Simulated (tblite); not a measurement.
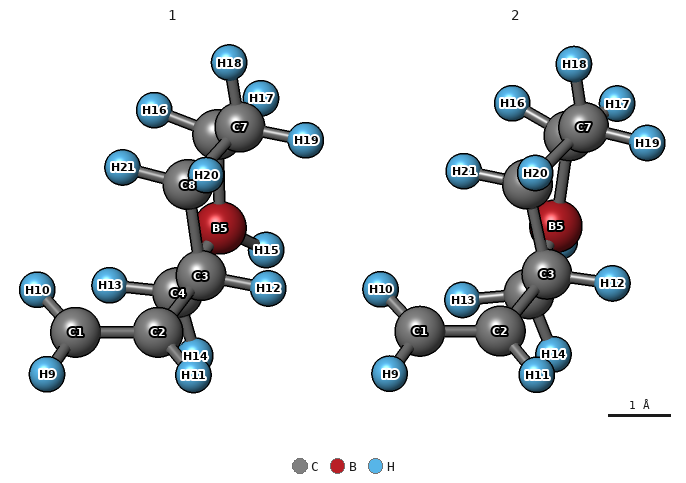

Two geometries of C$_{7}$H$_{13}$B, drawn at one scale. One is the start of a relaxation, the other its converged end. The picture is a ball-and-stick view, seen from a free direction.

Method: GFN2-xTB geometry optimisation, gas phase in tblite. 

**Which of the two is the end point?**

Structure 2 is the relaxed one. Over 67 geometry steps the energy falls by 0.281 eV. The atom that moves furthest after the best rigid fit is an H atom (0.88 Å). Largest moves by element: H 0.88 Å, C 0.14 Å, B 0.12 Å. Some distances before and after: C–C 1.355 → 1.321 Å, C–H 1.119 → 1.095 Å, C–C 1.552 → 1.534 Å, B–C 1.588 → 1.572 Å. Bond angles that change, for instance: B–C–C 110.0° → 114.8°, C–C–B 110.6° → 115.3°, H–C–H 108.9° → 104.9°. Groups turn about B–C by about 35°, B–C by about 35°.

Cost: the GFN2-xTB geometry optimisation behind this (21 atoms in its input) took 4 s of wall time on one thread of Intel Xeon at 2.5 GHz, with a peak memory of 0.18 GiB. The host was shared, so the time is rough.
